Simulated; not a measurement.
**CH4F2O2Sn: density, localisation and related maps**

Input file:

```
crystal:
  periodic: [false, false, false]
  atoms:
    - {symbol: C, position_ang: [-0.221377, -1.747878, 0.213839]}
    - {symbol: O, position_ang: [-0.437262, -0.567080, 0.972632]}
    - {symbol: Sn, position_ang: [-0.145828, 1.165053, 0.197914]}
    - {symbol: O, position_ang: [1.600525, 1.320797, -0.610311]}
    - {symbol: F, position_ang: [-1.437463, 1.593098, -1.131453]}
    - {symbol: F, position_ang: [-0.398146, 2.433919, 1.575782]}
    - {symbol: H, position_ang: [-0.359752, -2.589842, 0.894606]}
    - {symbol: H, position_ang: [-0.942263, -1.842793, -0.604627]}
    - {symbol: H, position_ang: [0.792608, -1.797302, -0.195913]}
    - {symbol: H, position_ang: [1.632160, 1.980825, -1.309573]}
basis:
  gaussian: {orbitals: def2-TZVPP}
hamiltonian: {xc: pbe0, dispersion: d4}
output: {orbitals: {seedname: orbitals}}
```

Run with:

```sh
dft run in.yaml --threads 2 --pin off --events-out ev --progress --plain --max-ram 32768MiB --backend cpu
```

Geometry: PBE0-D4/def2-TZVP; core potentials replace the inner electrons of Sn.

These are results of RKS PBE0-D4/def2-TZVPP, not measurements.

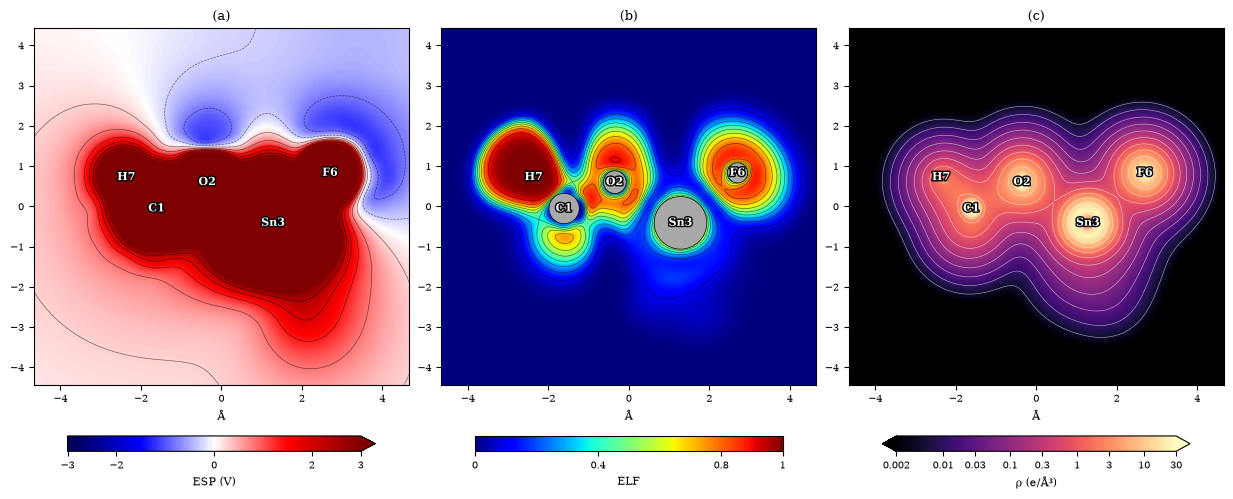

Figure 1. (a) molecular electrostatic potential; (b) electron localisation function; (c) electron density on the plane of atoms C1, O2 and Sn3. Grey discs cover the atomic cores in the ELF map.

What do the fields say about this system?

The plane passes through C, O, Sn, F and H nuclei. C–O (1.42 Å): ρ is about 2 e/Å³ halfway, with its minimum of 1.7 e/Å³ about 0.5 Å from C; the ELF peaks at about 0.90 between the atoms; a polar covalent bond. Sn–F (1.89 Å): ρ at the midpoint is about 0.91 e/Å³; the ELF peaks at about 0.80 in the valence shell of F, 0.5 Å from its nucleus, and drops to about 0.15 between the two atoms. Sn–O (1.92 Å): the density is about 0.93 e/Å³ at the midpoint; the ELF peaks at about 0.85 in the valence shell of O, 0.6 Å from its nucleus, and drops to about 0.15 between the two atoms. C–H (1.09 Å): ρ is about 2.1 e/Å³ halfway; the ELF climbs to about 1 towards the hydrogen, as it does in any bond to H (an ordinary covalent bond to hydrogen). The ELF also peaks beside F6 and O2, away from the bonds: lone-pair regions. In this plane, outside the dense part of the molecule, the potential is most negative (−1.2 V) near F6.

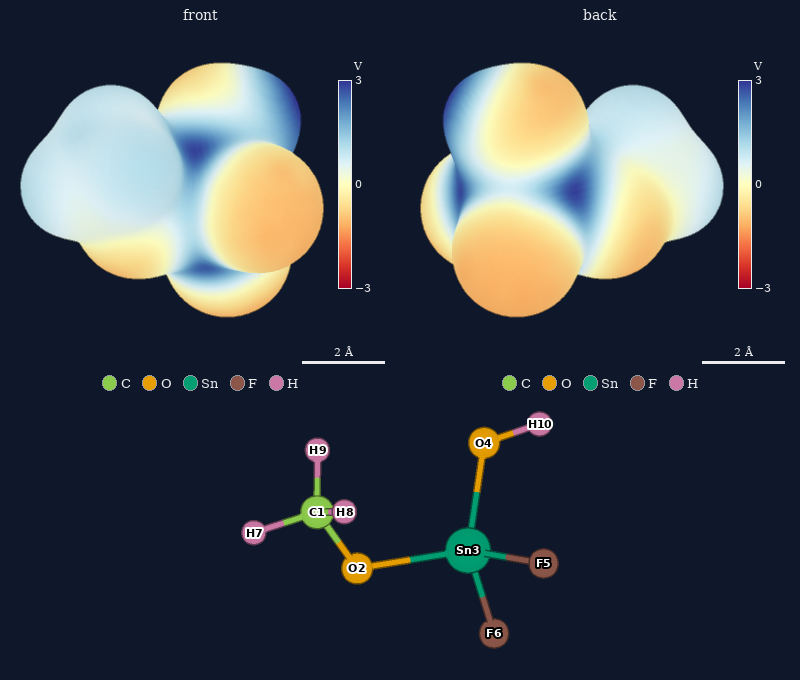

Figure 2. The electrostatic potential painted on the density surface at 0.002 e/bohr³, seen from the front and from behind; red is negative and blue positive. The bare structure is drawn below in the same view.

Which sites attract a positive test charge, and which a negative one?

A positive charge is drawn to the negative regions and a negative charge to the positive ones. The most negative region (about −1.1 V) lies over F6, the most positive (about +2.9 V) over Sn3 and H10.

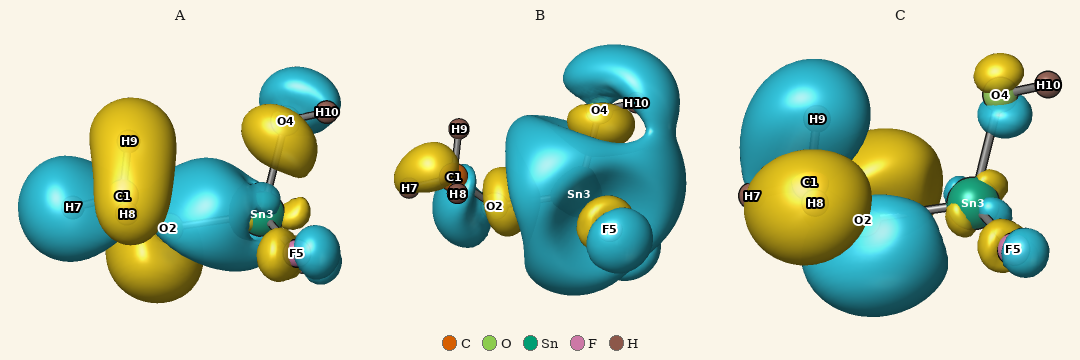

Figure 3. Three frontier orbitals at ±0.06 Å⁻³ᐟ² (yellow and cyan are the two phases), in no order.

Order the three orbitals by energy and name them.

A is the HOMO−1 (−9.34 eV). By Hirshfeld shares it lies mainly on O2 (about 50 %), C1 (about 15 %), H7 (about 10 %), Sn3 (about 10 %) and O4 (about 5 %). C is the HOMO (−8.85 eV). It lies mainly on O2 (about 60 %), C1 (about 15 %), H8 (about 10 %), H9 (about 5 %) and Sn3 (about 5 %). B is the LUMO (−2.40 eV). It lies mainly on Sn3 (about 45 %), O4 (about 15 %), O2 (about 10 %), F5 (about 10 %) and F6 (about 10 %).

What is the HOMO–LUMO gap?

6.45 eV between the orbital energies.

Run time: a run of the PBE0-D4/def2-TZVPP single point behind this (10 atoms in its input) took 5 s on 2 threads of AMD EPYC 7R13. The host was shared, and the program was a development build.
